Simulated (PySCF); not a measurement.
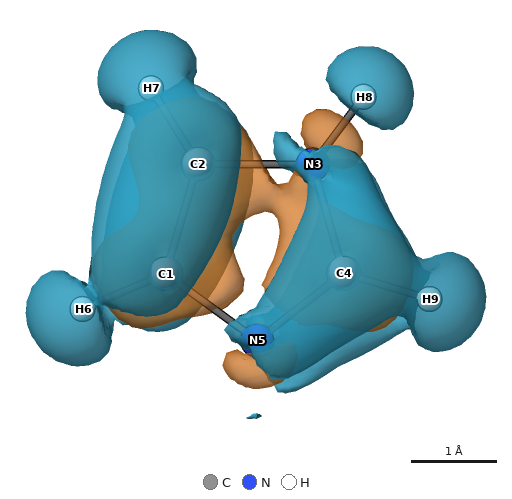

Figure. C3H4N2, SMILES `c1c[nH]cn1`. Fukui function f⁻ = ρ(N) − ρ(N−1) at fixed geometry, surfaces at ±0.02 e/Å³ (light blue positive, orange negative).

PySCF calculation, TPSS/6-311G**, gas phase; geometry: GFN2-xTB. No frequency check shows the geometry to be a minimum.

Coordinates in Å:

```
C1       1.1591    0.1208    0.0000
C2       0.4567   -1.0488    0.0000
N3      -0.8611   -0.6866    0.0000
C4      -0.8913    0.6681    0.0000
N5       0.3058    1.1781    0.0000
H6       2.2197    0.2702    0.0000
H7       0.7699   -2.0723    0.0000
H8      -1.6491   -1.3130    0.0000
H9      -1.8008    1.2347    0.0000
```

Question: Which atoms respond most to the removal of an electron?

Answer: f⁻ (Hirshfeld-condensed) is largest on C2 (0.20), C1 (0.17) and C4 (0.17); the vertical ionisation energy is 8.80 eV. Condensed values hint at sites of electrophilic attack but needn't mark the atom that reacts. Shares this close don't rank the sites. Orbital relaxation makes it negative in places (0.18 e in all).

```tsv
atom	f⁻	charge
C1	+0.17	−0.04
C2	+0.20	−0.04
N3	+0.07	−0.05
C4	+0.17	+0.03
N5	+0.10	−0.20
H6	+0.07	+0.05
H7	+0.08	+0.05
H8	+0.05	+0.15
H9	+0.07	+0.05
```

Run time: the PySCF run behind this (9 atoms in its input) took 11 min on one thread of Arm Neoverse V1. The host was shared with other jobs.
